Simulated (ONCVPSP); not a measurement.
Run report: Zn, pseudopotential generation

- system: zinc (Zn, Z = 30), core [Ne], reference valence 3s2 3p6 3d10 4s1 4p1, valence charge 20.
- method: ONCV potential, PBE, scalar-relativistic, made with ONCVPSP 4.0.1

The input:
```
# ATOM AND REFERENCE CONFIGURATION
# atsym  z   nc   nv     iexc    psfile
  Zn 30.00    3    5        4      upf
#
#   n    l    f
    1    0    2.00
    2    0    2.00
    2    1    6.00
    3    0    2.00
    3    1    6.00
    3    2   10.00
    4    0    1.00
    4    1    1.00
#
# PSEUDOPOTENTIAL AND OPTIMIZATION
# lmax
    2
#
#   l,   rc,      ep,       ncon, nbas, qcut
    0    1.35    0.00    4    9    8.80
    1    1.10    0.00    4    7    9.80
    2    1.10    0.00    3    7   12.90
#
# LOCAL POTENTIAL
# lloc, lpopt,  rc(5),   dvloc0
    4    3    0.70   -1.00
#
# VANDERBILT-KLEINMAN-BYLANDER PROJECTORs
# l, nproj, debl
    0    2    3.50
    1    3    3.30
    2    2    0.80
#
# MODEL CORE CHARGE
# icmod, fcfact, rcfact
    2    0.76    1.15
#
# LOG DERIVATIVE ANALYSIS
# epsh1, epsh2, depsh
   -6.00    5.00    0.04
#
# OUTPUT GRID
# rlmax, drl
    6.00    0.01
#
# TEST CONFIGURATIONS
# ncnf
    4
# nvcnf
#   n    l    f
    5
    3    0    2.00
    3    1    6.00
    3    2   10.00
    4    0    2.00
    4    1    0.00
#
    5
    3    0    2.00
    3    1    6.00
    3    2   10.00
    4    0    1.00
    4    1    0.00
#
    5
    3    0    2.00
    3    1    6.00
    3    2   10.00
    4    0    0.00
    4    1    0.00
#
    5
    3    0    2.00
    3    1    6.00
    3    2   10.00
    4    0    1.50
    4    1    0.00
#
```

Command:
```bash
oncvpsp.x < Zn.dat > Zn.out
```

Output (extracts):
```
ONCVPSP  (Optimized Norm-Conservinng Vanderbilt PSeudopotential)
scalar-relativistic version 4.0.1

#   n    l    f        energy (Ha)
    1    0    2.00    -3.5014717E+02
    2    0    2.00    -4.2646294E+01
    2    1    6.00    -3.6976010E+01
    3    0    2.00    -4.8317274E+00
    3    1    6.00    -3.1477520E+00
    3    2   10.00    -4.5364362E-01
    4    0    1.00    -2.7200652E-01
    4    1    1.00    -7.7203441E-02

Reference configufation results
  iterations    35
  all-electron total energy (Ha)   -1.79583182D+03

Begin loop to  construct optimized pseudo wave functions
and semi-local pseudopoentials for all angular momenta

Calculating optimized projector #   1

 for l=   0

    Fraction of norm inside rc  0.982920
    Optimizing pswf for qcut=   8.81 a_B^-1,  ecut=  38.79 Ha
    Residual kinetic energy error=  6.33D-07 Ha

    Energy error per electron        Cutoff
         Ha          eV             Ha
         0.01000     0.27211       14.65
         0.00100     0.02721       18.69
         0.00010     0.00272       21.99
         0.00001     0.00027       26.30

Calculating optimized projector #   2

 for l=   0

    Fraction of norm inside rc  0.076287
    Optimizing pswf for qcut=   8.81 a_B^-1,  ecut=  38.79 Ha
    Residual kinetic energy error=  3.77D-06 Ha

    Energy error per electron        Cutoff
         Ha          eV             Ha
         0.01000     0.27211       10.27
         0.00100     0.02721       14.27
         0.00010     0.00272       26.54
         0.00001     0.00027       35.38

   Wellstate for l =  1  n =  6
     eigenvalue =   3.2228
     asymptotic potential =   3.7228
     half-point radius =  3.3051

Calculating optimized projector #   1

 for l=   1

    Fraction of norm inside rc  0.901458
    Optimizing pswf for qcut=   9.81 a_B^-1,  ecut=  48.12 Ha
    Residual kinetic energy error=  3.04D-04 Ha

    Energy error per electron        Cutoff
         Ha          eV             Ha
         0.01000     0.27211       36.36
         0.00100     0.02721       43.93
         0.00010     0.00272       71.09
         0.00001     0.00027      122.03

Calculating optimized projector #   2

 for l=   1

    Fraction of norm inside rc  0.012785
    Optimizing pswf for qcut=   9.81 a_B^-1,  ecut=  48.12 Ha
    Residual kinetic energy error=  1.57D-05 Ha

    Energy error per electron        Cutoff
         Ha          eV             Ha
         0.01000     0.27211       21.77
         0.00100     0.02721       32.97
         0.00010     0.00272       41.96
         0.00001     0.00027       49.67

Calculating optimized projector #   3

 for l=   1

    Fraction of norm inside rc  0.039097
    Optimizing pswf for qcut=   9.81 a_B^-1,  ecut=  48.12 Ha
    Residual kinetic energy error=  1.06D-04 Ha

    Energy error per electron        Cutoff
         Ha          eV             Ha
         0.01000     0.27211       29.81
         0.00100     0.02721       40.12
         0.00010     0.00272       48.22
         0.00001     0.00027       69.04

   Wellstate for l =  2  n =  4
     eigenvalue =   0.3464
     asymptotic potential =   0.8464
     half-point radius =  5.4873

Calculating optimized projector #   1

 for l=   2

    Fraction of norm inside rc  0.736329
    Optimizing pswf for qcut=  12.92 a_B^-1,  ecut=  83.42 Ha
    Residual kinetic energy error=  2.62D-05 Ha

    Energy error per electron        Cutoff
         Ha          eV             Ha
         0.01000     0.27211       61.01
         0.00100     0.02721       70.45
         0.00010     0.00272       78.20
         0.00001     0.00027      162.06

Calculating optimized projector #   2

 for l=   2

    Fraction of norm inside rc  0.039234
    Optimizing pswf for qcut=  12.92 a_B^-1,  ecut=  83.42 Ha
    Residual kinetic energy error=  3.07D-06 Ha

    Energy error per electron        Cutoff
         Ha          eV             Ha
         0.01000     0.27211       47.25
         0.00100     0.02721       61.48
         0.00010     0.00272       71.60
         0.00001     0.00027       79.52

Construct Vanderbilt / Kleinmman-Bylander projectors

B matrix Hermiticity error, ll=   0
   1   2    5.7839E-04

  Orthonormal projector coefficients  1.4156E+01  2.5766E+00

B matrix Hermiticity error, ll=   1
   1   2    2.2410E-04
   1   3    7.4519E-04
   2   3   -6.8695E-05

  Orthonormal projector coefficients  9.1867E+00  3.1682E+00  1.2780E+00

B matrix Hermiticity error, ll=   2
   1   2    6.9861E-05

  Orthonormal projector coefficients -8.6863E+00 -3.4740E+00

Model core correction analysis
  based on d2Exc/dn_idn_j

d2excae - all-electron derivatives

   -4.415994D-02   -4.102289D-02   -3.024267D-02   -2.011661D-03
   -6.988132D-04
   -4.102305D-02   -3.950728D-02   -2.986762D-02   -2.405285D-03
   -7.986731D-04
   -3.024301D-02   -2.986782D-02   -2.778299D-02   -6.735490D-03
   -2.557463D-03
   -2.011447D-03   -2.404878D-03   -6.734250D-03   -3.477902D-02
   -2.528900D-02
   -6.987942D-04   -7.985987D-04   -2.556288D-03   -2.528083D-02
   -3.070239D-02

d2excps - pseudofunction derivatives with no core correction

   -6.031572D-02   -4.213893D-02   -3.085194D-02   -3.284593D-03
   -8.316450D-04
   -4.214131D-02   -4.015270D-02   -3.247764D-02   -2.492338D-03
   -8.380176D-04
   -3.085251D-02   -3.247778D-02   -2.925740D-02   -6.619729D-03
   -2.582728D-03
   -3.285335D-03   -2.491934D-03   -6.618488D-03   -3.486182D-02
   -2.529475D-02
   -8.316975D-04   -8.379443D-04   -2.581553D-03   -2.528657D-02
   -3.070512D-02

rms 2nd derivative error    3.369239E-03

amplitude prefactor, scale prefactor
   13.6788    1.1478

d2excps - pseudofunction derivatives with core correction

   -4.053133D-02   -3.809337D-02   -3.018269D-02   -1.993054D-03
   -7.120720D-04
   -3.809336D-02   -3.875095D-02   -3.226846D-02   -2.230144D-03
   -7.945011D-04
   -3.018278D-02   -3.226857D-02   -2.937703D-02   -6.570394D-03
   -2.573124D-03
   -1.992832D-03   -2.229730D-03   -6.569152D-03   -3.477766D-02
   -2.528713D-02
   -7.120493D-04   -7.944257D-04   -2.571950D-03   -2.527895D-02
   -3.070383D-02

rms 2nd derivative error    1.343089E-03

Pseudoatom total energy -223.685098

Diagnostic tests using Vanderbilt-Kleinman-Bylander pseudopotentials
  1 or more projectors used as specified by nproj input data

   l    rcore       rmatch      e in        delta e   norm test  slope test

   0   1.3552902   1.3964398  -4.8317274   0.0000075   1.0002716   1.0002364
   0   1.3552902   1.3964398  -0.2720065   0.0000036   1.0000308   1.0000227

   1   1.1058621   1.1394384  -3.1477520   0.0000746   1.0002216   1.0002534
   1   1.1058621   1.1394384  -0.0772034   0.0000062   1.0001363   1.0000914
   1   1.1058621   1.1394384   3.2227966   0.0003553   1.0004181   1.0004181

   2   1.1058621   1.1394384  -0.4536436  -0.0000958   1.0001300   1.0000515
   2   1.1058621   1.1394384   0.3463564  -0.0000327   1.0002626   1.0002626

 Testing for bound ghosts
   n   l    E NL Schr. Eq   E Basis Diag.   E Cutoff

   1   0       -4.831720       -4.831719    191.34
   2   0       -0.272003       -0.190742    191.34

   2   1       -3.147677       -3.147642    248.35
   3   1       -0.077197        0.343685    248.35

   3   2       -0.453739       -0.446829    211.12

 Testing for highly-localized positive-energy ghosts
       l    <radius>/rc     E Basis Diag.   E Cutoff

Test configuration 0

   n   l     f        eae           eps        diff
   1   0  2.0000 -350.14717402
   2   0  2.0000  -42.64629352
   2   1  6.0000  -36.97601048
   3   0  2.0000   -4.83172740   -4.83171989    7.50D-06
   3   1  6.0000   -3.14775197   -3.14767733    7.46D-05
   3   2 10.0000   -0.45364362   -0.45373944   -9.58D-05
   4   0  1.0000   -0.27200652   -0.27200293    3.59D-06
   4   1  1.0000   -0.07720344   -0.07719722    6.22D-06

    Total energies and differences
      AE_ref= -1.79583182D+03  AE_tst= -1.79583182D+03  dif=  0.00D+00
      PS_ref= -2.23685098D+02  PS_tst= -2.23685098D+02  dif=  5.31D-12
      PSP excitation error= -5.31D-12

Test configuration 1

   n   l     f        eae           eps        diff
   1   0  2.0000 -350.06445616
   2   0  2.0000  -42.56792348
   2   1  6.0000  -36.89736575
   3   0  2.0000   -4.74920109   -4.74875840    4.43D-04
   3   1  6.0000   -3.06498485   -3.06487569    1.09D-04
   3   2 10.0000   -0.37265387   -0.37263104    2.28D-05
   4   0  2.0000   -0.21971926   -0.21973206   -1.28D-05

    Total energies and differences
      AE_ref= -1.79583182D+03  AE_tst= -1.79601874D+03  dif= -1.87D-01
      PS_ref= -2.23685098D+02  PS_tst= -2.23872050D+02  dif= -1.87D-01
      PSP excitation error=  2.34D-05

Test configuration 2

   n   l     f        eae           eps        diff
   1   0  2.0000 -350.42135238
   2   0  2.0000  -42.91734076
   2   1  6.0000  -37.24740084
   3   0  2.0000   -5.10449800   -5.10426244    2.36D-04
   3   1  6.0000   -3.42081080   -3.42062177    1.89D-04
   3   2 10.0000   -0.72618666   -0.72636016   -1.74D-04
   4   0  1.0000   -0.51441851   -0.51437568    4.28D-05

    Total energies and differences
      AE_ref= -1.79583182D+03  AE_tst= -1.79565534D+03  dif=  1.76D-01
      PS_ref= -2.23685098D+02  PS_tst= -2.23508622D+02  dif=  1.76D-01
      PSP excitation error= -3.31D-06

Test configuration 3

   n   l     f        eae           eps        diff
   1   0  2.0000 -350.83756540
   2   0  2.0000  -43.32207430
   2   1  6.0000  -37.65307431
   3   0  2.0000   -5.51656336   -5.51695978   -3.96D-04
   3   1  6.0000   -3.83325218   -3.83308606    1.66D-04
   3   2 10.0000   -1.13393886   -1.13445721   -5.18D-04

    Total energies and differences
      AE_ref= -1.79583182D+03  AE_tst= -1.79497759D+03  dif=  8.54D-01
      PS_ref= -2.23685098D+02  PS_tst= -2.22830884D+02  dif=  8.54D-01
      PSP excitation error=  1.13D-05

Test configuration 4

   n   l     f        eae           eps        diff
   1   0  2.0000 -350.23462432
   2   0  2.0000  -42.73487074
   2   1  6.0000  -37.06457964
   3   0  2.0000   -4.91883836   -4.91845946    3.79D-04
   3   1  6.0000   -3.23488610   -3.23473296    1.53D-04
   3   2 10.0000   -0.54168224   -0.54174454   -6.23D-05
   4   0  1.5000   -0.36163465   -0.36162590    8.75D-06

    Total energies and differences
      AE_ref= -1.79583182D+03  AE_tst= -1.79587392D+03  dif= -4.21D-02
      PS_ref= -2.23685098D+02  PS_tst= -2.23727213D+02  dif= -4.21D-02
      PSP excitation error=  7.36D-06
```

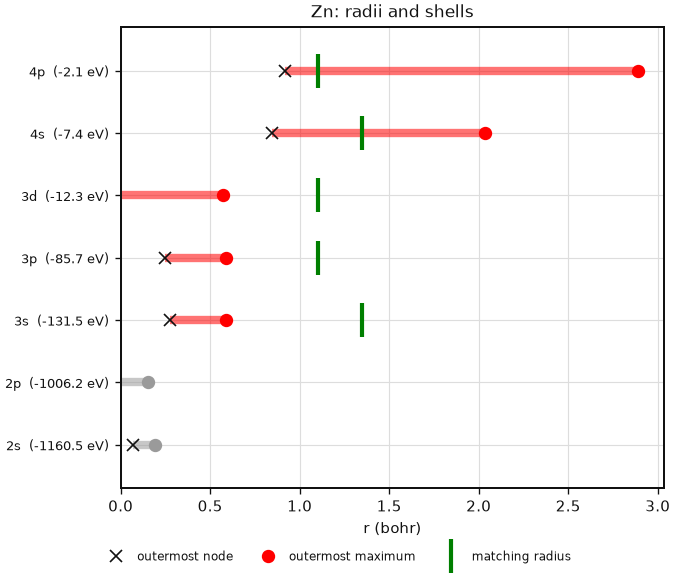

*Outer shells of the all-electron reference atom: each bar runs from the outermost node (or the nucleus) to the outermost maximum of u(r); the tick is the radius chosen for the pseudo-wave. Shells without a tick have no pseudo-wave of their own. Levels, nodes and maxima are from ld1.x, scalar-relativistic.*

- Radii against the shells: 3s: 1.35 bohr, outside the maximum; 3p: 1.10 bohr, outside the maximum; 3d: 1.10 bohr, outside the maximum; 4s: 1.35 bohr, between node and maximum; 4p: 1.10 bohr, between node and maximum.

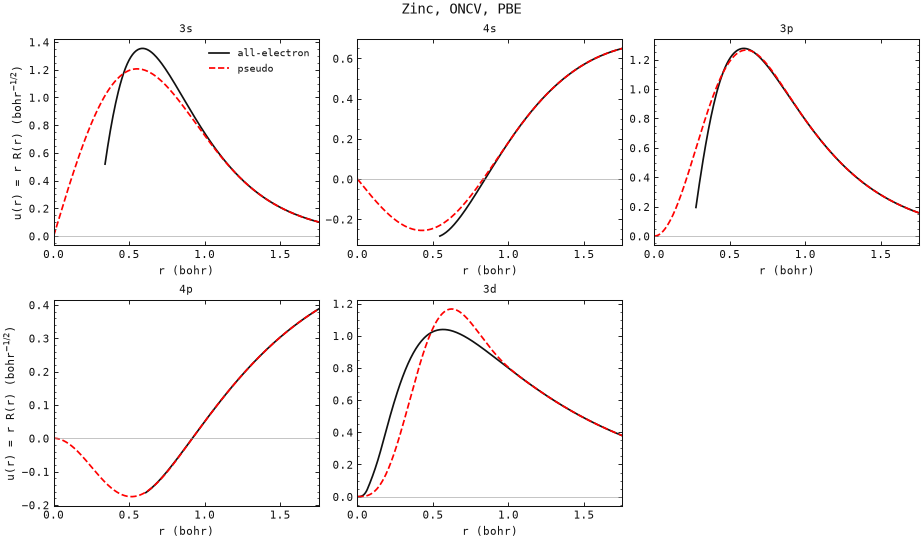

*Pseudo-waves (dashed) against the all-electron radial functions (solid). The innermost oscillations of some all-electron curves aren't drawn. Reference configuration 3s2 3p6 3d10 4s1 4p1.*

- Matching radii: 3s at 1.35 bohr; 4s at 1.35 bohr; 3p at 1.10 bohr; 4p at 1.10 bohr; 3d at 1.10 bohr. The curves merge smoothly, so the plot gives these only roughly.
- Nodes of the pseudo-waves: 3s has no node; 4s has a node at about 0.8 bohr; 3p has no node; 4p has a node at about 0.9 bohr; 3d has no node. A node in 4s and 4p is expected, since a lower shell of the same l is also in the valence and the two must stay orthogonal.
- Cutoffs needed: 70 Ha (loose) and 78 Ha (tight), as the cutoffs at which the residual kinetic energy of the hardest occupied pseudo-wave falls to 1 and 0.1 mHa per electron.

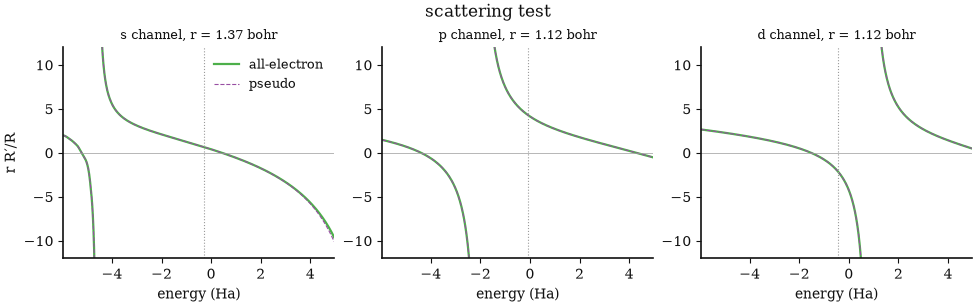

*Logarithmic derivatives r R′/R at the test radius against energy, all-electron atom (solid) and pseudo-atom (dashed). Here R(r) is the radial function. The dotted line marks the reference energy of the channel. Not drawn: f: not judged.*

- Poles, where the radial function vanishes at the test radius: s: all-electron at -4.6 Ha, pseudo at -4.6 Ha; p: all-electron at -2.0 Ha, pseudo at -2.0 Ha; d: all-electron at 0.9 Ha, pseudo at 0.9 Ha.
- Ghost states: the plot shows none: pseudo and all-electron curves have the same branches in all channels drawn. The separate test gives: no bound ghost flagged; no localised positive-energy state flagged.
- Zeros of the logarithmic derivative: s: all-electron -5.2 and 0.4 Ha, pseudo -5.2 and 0.4 Ha; p: all-electron -4.4 and 4.3 Ha, pseudo -4.4 and 4.3 Ha; d: all-electron -1.5 Ha, pseudo -1.5 Ha.

Key numbers:

- outcome: generated
- cutoffs needed: 70 Ha and 78 Ha (the cutoffs at which the residual kinetic energy of the hardest occupied pseudo-wave falls to 1 and 0.1 mHa per electron)
- ghost test: no bound ghost flagged; no localised positive-energy state flagged
- largest excitation error: +0.6 meV (all-electron minus pseudo) for 3s2 3p6 3d10 4s2 4p0, out of 4 test configurations
- rms error of d²Exc/dni dnj: 3.37 mHa without and 1.34 mHa with the model core
- range over which the phases arctan(r R′/R) at the test radius agree within 0.05 rad (a looser test near the poles than one of phase shifts): s: over the whole range computed; p: over the whole range computed; d: over the whole range computed; f: not judged, local potential alone
- hardware: 1 CPU thread, shared host
- wall time: 8.1 s
